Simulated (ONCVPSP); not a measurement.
# Pseudopotential generation for Ge: ONCV, PBEsol

Aim: build the potential from the settings below, then test how well it stands in for the atom: other configurations, scattering, ghost states and the plane-wave cutoff that it needs.

Method: ONCVPSP 4.0.1.1 (patched build), PBEsol, scalar-relativistic.

## 1. The atom and the settings

The settings as typed:

```
element                 : germanium (Ge, Z = 32)
type                    : optimised norm-conserving Vanderbilt (ONCV)
frozen core             : [Ar]
valence charge          : 14
reference configuration : 3d10 4s2 4p2
partial waves           : 4s: rc 1.40 bohr, ncon 3, nbas 6, qcut 5.3 1/bohr, 2 projectors, debl 2.6 Ha; 4p: rc 2.00 bohr, ncon 5, nbas 8, qcut 4.9 1/bohr, 1 projector; 3d: rc 1.20 bohr, ncon 4, nbas 9, qcut 12.8 1/bohr, 1 projector
local potential         : polynomial inside 0.95 bohr (lpopt 5, dvloc0 0 Ha)
core correction         : Teter function fitted to the true core (icmod 2), fcfact 0.25
```

An earlier all-electron run gives the scale for the radii.

All-electron outer shells of the reference configuration (PBEsol, scalar-relativistic, ld1.x):

```
shell  level (eV)  outermost node (bohr)  outermost maximum (bohr)
   3s     -168.12                   0.26                      0.54
   3p     -115.43                   0.23                      0.54
   3d      -29.31                      –                      0.50
   4s      -11.74                   0.77                      1.75
   4p       -3.90                   0.82                      2.22
```

## 2. Generating the potential

File Ge.dat:

```
# ATOM AND REFERENCE CONFIGURATION
# atsym  z   nc   nv     iexc    psfile
  Ge 32.00    5    3  -116133      upf
#
#   n    l    f
    1    0    2.00
    2    0    2.00
    2    1    6.00
    3    0    2.00
    3    1    6.00
    3    2   10.00
    4    0    2.00
    4    1    2.00
#
# PSEUDOPOTENTIAL AND OPTIMIZATION
# lmax
    2
#
#   l,   rc,      ep,       ncon, nbas, qcut
    0    1.40    0.00    3    6    5.30
    1    2.00    0.00    5    8    4.90
    2    1.20    0.00    4    9   12.80
#
# LOCAL POTENTIAL
# lloc, lpopt,  rc(5),   dvloc0
    4    5    0.95    0.00
#
# VANDERBILT-KLEINMAN-BYLANDER PROJECTORs
# l, nproj, debl
    0    2    2.60
    1    1    2.00
    2    1    2.30
#
# MODEL CORE CHARGE
# icmod, fcfact, rcfact
    2    0.25    1.20
#
# LOG DERIVATIVE ANALYSIS
# epsh1, epsh2, depsh
   -3.00    5.00    0.02
#
# OUTPUT GRID
# rlmax, drl
    6.00    0.01
#
# TEST CONFIGURATIONS
# ncnf
    4
# nvcnf
#   n    l    f
    3
    3    2   10.00
    4    0    2.00
    4    1    1.00
#
    3
    3    2   10.00
    4    0    2.00
    4    1    0.00
#
    3
    3    2   10.00
    4    0    1.00
    4    1    0.00
#
    3
    3    2   10.00
    4    0    2.00
    4    1    1.50
#
```

The run is started by

```console
$ oncvpsp.x < Ge.dat > Ge.out
```

The output, Ge.out (without the consistency checks and plot data):

```text
ONCVPSP  (Optimized Norm-Conservinng Vanderbilt PSeudopotential)
scalar-relativistic version 4.0.1.1, modified

#   n    l    f        energy (Ha)
    1    0    2.00    -4.0247926E+02
    2    0    2.00    -5.0369946E+01
    2    1    6.00    -4.4028549E+01
    3    0    2.00    -6.1781554E+00
    3    1    6.00    -4.2418163E+00
    3    2   10.00    -1.0772108E+00
    4    0    2.00    -4.3157489E-01
    4    1    2.00    -1.4321623E-01

Reference configufation results
  iterations    26
  all-electron total energy (Ha)   -2.09729404D+03

Begin loop to  construct optimized pseudo wave functions
and semi-local pseudopoentials for all angular momenta

   Wellstate for l =  0  n =  6
     eigenvalue =   2.1684
     asymptotic potential =   2.6684
     half-point radius =  3.6829

Calculating optimized projector #   1

 for l=   0

    Fraction of norm inside rc  0.173365
    Optimizing pswf for qcut=   5.30 a_B^-1,  ecut=  14.05 Ha
    Residual kinetic energy error=  1.77D-04 Ha

    Energy error per electron        Cutoff
         Ha          eV             Ha
         0.01000     0.27211        6.03
         0.00100     0.02721        8.75
         0.00010     0.00272       39.65
         0.00001     0.00027       78.88

Calculating optimized projector #   2

 for l=   0

    Fraction of norm inside rc  0.084899
    Optimizing pswf for qcut=   5.30 a_B^-1,  ecut=  14.05 Ha
    Residual kinetic energy error=  1.60D-03 Ha

    Energy error per electron        Cutoff
         Ha          eV             Ha
         0.01000     0.27211       10.47
         0.00100     0.02721       14.97
         0.00010     0.00272       38.28
         0.00001     0.00027       86.76

Calculating optimized projector #   1

 for l=   1

    Fraction of norm inside rc  0.251756
    Optimizing pswf for qcut=   4.90 a_B^-1,  ecut=  11.99 Ha
    Residual kinetic energy error=  3.04D-05 Ha

    Energy error per electron        Cutoff
         Ha          eV             Ha
         0.01000     0.27211        1.93
         0.00100     0.02721        7.44
         0.00010     0.00272       10.63
         0.00001     0.00027       17.00

Calculating optimized projector #   1

 for l=   2

    Fraction of norm inside rc  0.885546
    Optimizing pswf for qcut=  12.80 a_B^-1,  ecut=  81.96 Ha
    Residual kinetic energy error=  1.72D-05 Ha

    Energy error per electron        Cutoff
         Ha          eV             Ha
         0.01000     0.27211       60.17
         0.00100     0.02721       69.07
         0.00010     0.00272       76.16
         0.00001     0.00027      100.76

Construct Vanderbilt / Kleinmman-Bylander projectors

B matrix Hermiticity error, ll=   0
   1   2   -1.4375E-04

  Orthonormal projector coefficients  1.2223E+01  5.5677E+00

Model core correction analysis
  based on d2Exc/dn_idn_j

d2excae - all-electron derivatives

   -3.319715D-02   -6.060385D-03   -2.761539D-03
   -6.059872D-03   -3.190151D-02   -2.442853D-02
   -2.761451D-03   -2.442777D-02   -2.641471D-02

d2excps - pseudofunction derivatives with no core correction

   -5.154122D-02   -6.579748D-03   -2.797004D-03
   -6.579203D-03   -3.261309D-02   -2.473939D-02
   -2.796944D-03   -2.473891D-02   -2.651497D-02

rms 2nd derivative error    6.126051E-03

amplitude prefactor, scale prefactor
    0.4204    2.3985

d2excps - pseudofunction derivatives with core correction

   -4.341558D-02   -5.941253D-03   -2.588960D-03
   -5.940704D-03   -3.229017D-02   -2.467643D-02
   -2.588878D-03   -2.467567D-02   -2.652606D-02

rms 2nd derivative error    3.412242E-03

Pseudoatom total energy  -89.618706

Diagnostic tests using Vanderbilt-Kleinman-Bylander pseudopotentials
  1 or more projectors used as specified by nproj input data

   l    rcore       rmatch      e in        delta e   norm test  slope test

   0   1.4065956   1.4493029  -0.4315749  -0.0000430   0.9999842   1.0002466
run_diag: lschvkbbe ERROR   2   1   0  60  2.16842512E+00  1.90158260E+00
   0   1.4065956   1.4493029   2.1684251  -0.2668425   0.1461527   0.1828854

   1   2.0019357   2.0627188  -0.1432162   0.0000002   1.0000020   0.9999891

   2   1.2039869   1.2405425  -1.0772108  -0.0000084   0.9999909   1.0000134

 Testing for bound ghosts
   n   l    E NL Schr. Eq   E Basis Diag.   E Cutoff

       0                       -3.702622     62.58  WARNING - GHOST(-)
   1   0       -0.431618       -0.402570     62.58

   2   1       -0.143216       -0.129775     55.01

   3   2       -1.077219       -1.076767    238.20

 Testing for highly-localized positive-energy ghosts
       l    <radius>/rc     E Basis Diag.   E Cutoff

       1        0.887716        1.017190     55.01  WARNING - GHOST(+)

Test configuration 0

   n   l     f        eae           eps        diff
   1   0  2.0000 -402.47925915
   2   0  2.0000  -50.36994596
   2   1  6.0000  -44.02854919
   3   0  2.0000   -6.17815540
   3   1  6.0000   -4.24181632
   3   2 10.0000   -1.07721084   -1.07721926   -8.41D-06
   4   0  2.0000   -0.43157489   -0.43161791   -4.30D-05
   4   1  2.0000   -0.14321623   -0.14321603    2.09D-07

    Total energies and differences
      AE_ref= -2.09729404D+03  AE_tst= -2.09729404D+03  dif=  0.00D+00
      PS_ref= -8.96187061D+01  PS_tst= -8.96187061D+01  dif=  1.82D-12
      PSP excitation error= -1.82D-12

Test configuration 1

   n   l     f        eae           eps        diff
   1   0  2.0000 -402.81481964
   2   0  2.0000  -50.70273372
   2   1  6.0000  -44.36169648
   3   0  2.0000   -6.51055147
   3   1  6.0000   -4.57423367
   3   2 10.0000   -1.40889149   -1.40670469    2.19D-03
   4   0  2.0000   -0.73106627   -0.73089587    1.70D-04
   4   1  1.0000   -0.41368296   -0.41362591    5.70D-05

    Total energies and differences
      AE_ref= -2.09729404D+03  AE_tst= -2.09702014D+03  dif=  2.74D-01
      PS_ref= -8.96187061D+01  PS_tst= -8.93448104D+01  dif=  2.74D-01
      PSP excitation error=  5.41D-06

Test configuration 2

   n   l     f        eae           eps        diff
   1   0  2.0000 -403.22436181
   2   0  2.0000  -51.10592045
   2   1  6.0000  -44.76566347
   3   0  2.0000   -6.91266269
   3   1  6.0000   -4.97630339
   3   2 10.0000   -1.80910453   -1.80469794    4.41D-03
   4   0  2.0000   -1.07613442   -1.07625761   -1.23D-04

    Total energies and differences
      AE_ref= -2.09729404D+03  AE_tst= -2.09645239D+03  dif=  8.42D-01
      PS_ref= -8.96187061D+01  PS_tst= -8.87768421D+01  dif=  8.42D-01
      PSP excitation error= -2.18D-04

Test configuration 3

   n   l     f        eae           eps        diff
   1   0  2.0000 -403.75293915
   2   0  2.0000  -51.62171909
   2   1  6.0000  -45.28256486
   3   0  2.0000   -7.42891696
   3   1  6.0000   -5.49206982
   3   2 10.0000   -2.31953567   -2.31151216    8.02D-03
   4   0  1.0000   -1.48424128   -1.48456659   -3.25D-04

    Total energies and differences
      AE_ref= -2.09729404D+03  AE_tst= -2.09517392D+03  dif=  2.12D+00
      PS_ref= -8.96187061D+01  PS_tst= -8.74980053D+01  dif=  2.12D+00
      PSP excitation error= -5.80D-04

Test configuration 4

   n   l     f        eae           eps        diff
   1   0  2.0000 -402.63642531
   2   0  2.0000  -50.52612253
   2   1  6.0000  -44.18485837
   3   0  2.0000   -6.33420474
   3   1  6.0000   -4.39788099
   3   2 10.0000   -1.23302702   -1.23207719    9.50D-04
   4   0  2.0000   -0.57417100   -0.57410148    6.95D-05
   4   1  1.5000   -0.27169449   -0.27164673    4.78D-05

    Total energies and differences
      AE_ref= -2.09729404D+03  AE_tst= -2.09719096D+03  dif=  1.03D-01
      PS_ref= -8.96187061D+01  PS_tst= -8.95156280D+01  dif=  1.03D-01
      PSP excitation error= -1.39D-06
```

It took 4.5 s on 1 thread of AMD EPYC 7R43, shared host.

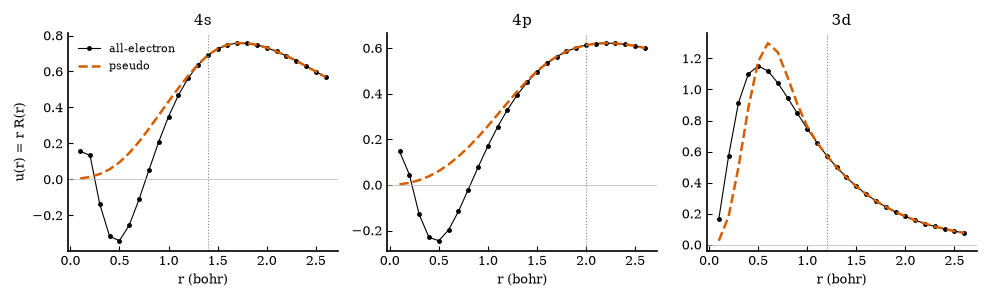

All-electron and pseudo partial waves (4s, 4p, 3d), with the matching radii dotted. The curves join 26 sampled radii, too few to resolve the innermost nodes.

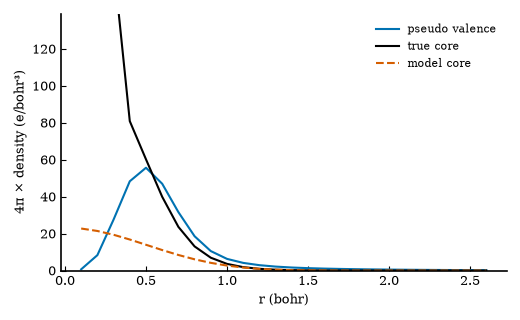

Valence density, true core and model core. The true core is left out near the nucleus, where the program caps it.

## 3. Transferability, from the output's test configurations

The tests as a table, with energies relative to 3d10 4s2 4p2.

```tsv
valence configuration	charge	ΔE all-electron (eV)	error AE − PS (meV)
3d10 4s2 4p1	+1	7.453	+0.1
3d10 4s2 4p0	+2	22.902	-5.9
3d10 4s1 4p0	+3	57.691	-16
3d10 4s2 4p1.5	+0.5	2.805	0.0
```

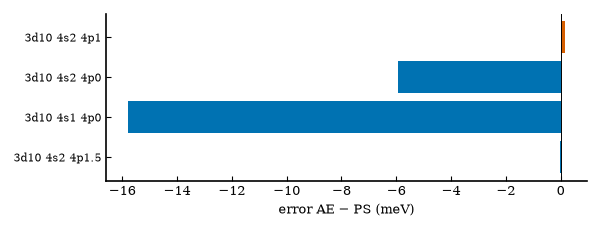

Error of the potential in each test configuration.

## 4. Scattering by logarithmic derivatives

Taken from the files of the generation run. The phase is arctan(r·R′/R) of the radial function R, unwrapped, with energies in Ha. A pole is an energy at which the radial function vanishes at the test radius. The pseudo phase is shifted by a multiple of π to meet the all-electron one at the reference energy. Levels narrower than the energy grid can be missing from the poles. The last column is the largest difference on the grid between −0.5 and +0.5 Ha.

```tsv
channel	radius (bohr)	reference (Ha)	poles AE	poles PS	window around the reference with phases within 0.05 rad (Ha)	largest difference near zero (rad)
s	1.42	-0.43	none	none	the whole range	0.000
p	2.03	-0.14	1.69	0.96, 2.27	below 0.7	0.012
d	1.22	-1.08	-0.40	-0.37	below 1.2	0.020
```

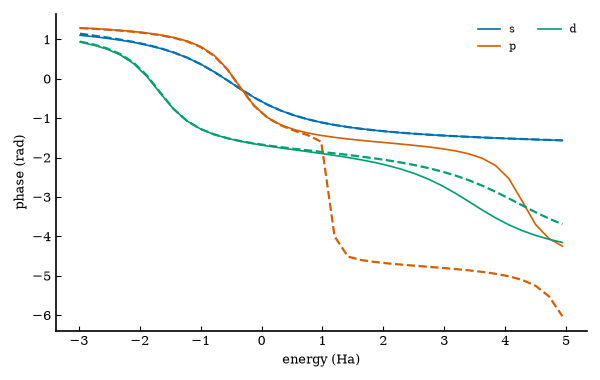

All-electron (solid) and pseudo (dashed) phases against energy.

## 5. Plane-wave cutoff and ghosts

Read off the output, the cutoffs (Ha) at which the residual kinetic energy of the hardest occupied pseudo-wave falls to 1 and 0.1 mHa per electron: 69 Ha and 76 Ha.

The program's own ghost test: GHOST(-) flagged for s at -100.8 eV; GHOST(+) flagged for p at 27.7 eV.

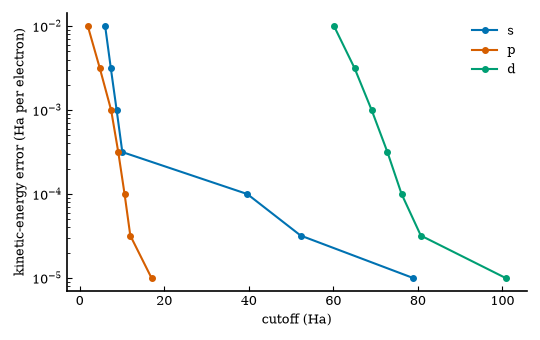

Convergence profile of the first projector's wave in each channel.

## 6. Summary of results

| quantity | value |
| --- | --- |
| cutoffs for 1 and 0.1 mHa per electron, occupied waves | 69 Ha and 76 Ha |
| bound ghosts | s at -100.75 eV |
| GHOST(+) flags | p at 28 eV |
| largest test error (AE − PS) | -16 meV, for 3d10 4s1 4p0 |
| largest phase difference near zero energy, channels read | 0.020 rad |
| rms error of d²Exc/dn², without and with the model core | 6.13 and 3.41 mHa |

What this shows: It has a bound ghost (s), a state that the atom doesn't have, and that rules the file out. By total energies transferability is good: the largest error is 16 meV on 57.7 eV, for 3d10 4s1 4p0. Atomic tests can pass in spite of a ghost, since they solve only for the levels asked. The potential is very hard: the looser tolerance needs 69 Ha. At the looser tolerance the 3d wave is the slowest; 4s needs 9 Ha. Near zero energy the phases of the channels with partial waves agree within 0.020 rad. The pseudo curves have a pole with no partner nearby in the atom's: p at 0.96 Ha. At positive energy that is a spurious or a displaced resonance. The program also flags highly localised states, GHOST(+) (p). These are tests on the free atom; a crystal test is still owed.
